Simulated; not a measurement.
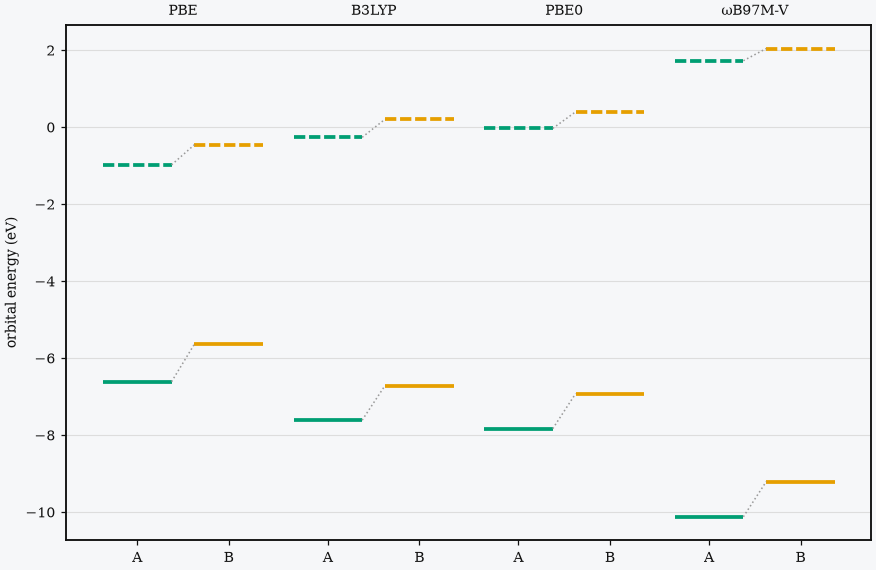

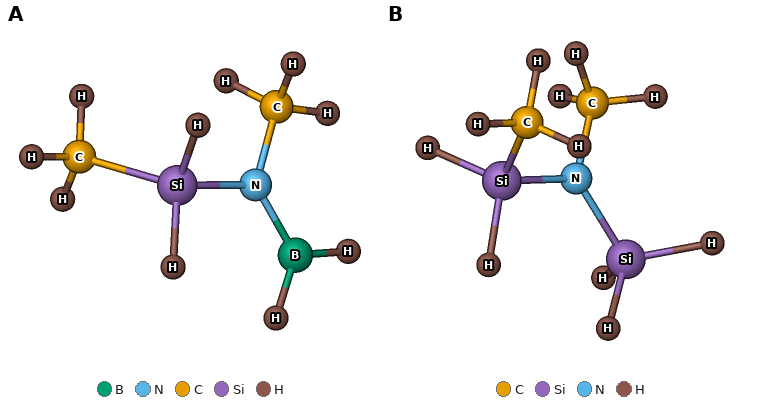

One change: A, C₂H₁₀BNSi (SMILES BN(C)[SiH2]C), becomes B, C₂H₁₁NSi₂ (SMILES C[SiH2]N(C)[SiH3]). BH₂ on N is replaced by SiH₃. HOMO (solid) and LUMO (dashed) computed in def2-TZVPP at PBE0-D4/def2-TZVP geometries, both minima by their frequencies, gas phase. Empty levels above zero depend strongly on the basis.

What does the change do to HOMO and LUMO?

Answer. PBE: the HOMO rises by 0.98 eV, the LUMO rises by 0.52 eV, and the separation goes from 5.63 to 5.18 eV. B3LYP: the HOMO rises by 0.90 eV, the LUMO rises by 0.47 eV, and the separation goes from 7.35 to 6.92 eV. PBE0: the HOMO rises by 0.91 eV, the LUMO rises by 0.43 eV, and the separation goes from 7.80 to 7.32 eV. ωB97M-V: the HOMO rises by 0.92 eV, the LUMO rises by 0.32 eV, and the separation goes from 11.85 to 11.25 eV.

Do the functionals agree on the effect?

Answer. They agree on the direction for both levels; the HOMO shift lies between 0.90 and 0.98 eV and the LUMO shift between 0.32 and 0.52 eV, while the separations themselves differ by up to 6.2 eV between functionals.

Caveats: one conformer of each flexible molecule.
